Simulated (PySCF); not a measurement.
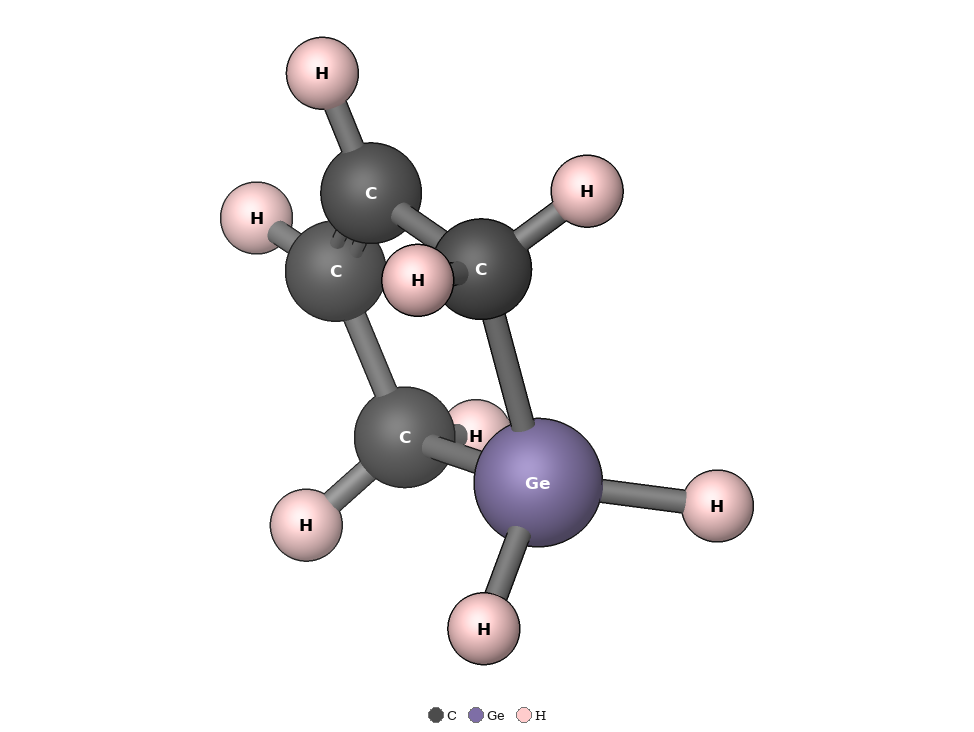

Computed geometry: GFN2-xTB optimisation. No frequency run is at hand to confirm it as a minimum. Level of theory: CAM-B3LYP/def2-SVPD, gas phase (PySCF 2.14.0). Excitations: vertical, linear response.

Predict the main results.

The species is C₄H₈Ge (`C1=C[CH2][GeH2][CH2]1`).
- dipole moment: 0.22 D
- HOMO energy (Kohn–Sham orbital): −8.39 eV
- LUMO energy (Kohn–Sham orbital): 1.16 eV
- HOMO–LUMO gap: 9.56 eV
- mean static polarisability: 73.7 bohr³
- lowest vertical singlet excitation: 6.66 eV
- its oscillator strength: 0.007
- brightest of the 8 lowest singlets: 7.20 eV
- its oscillator strength: 0.12

The geometry is semi-empirical. Around Ge such bond lengths and angles can be off by a tenth of an ångström or more and by several degrees, and values that hang on the shape move with them.

The TDDFT CAM-B3LYP/def2-SVPD run behind this (13 atoms in its input) took 23 s of wall time on one thread (processor not recorded).
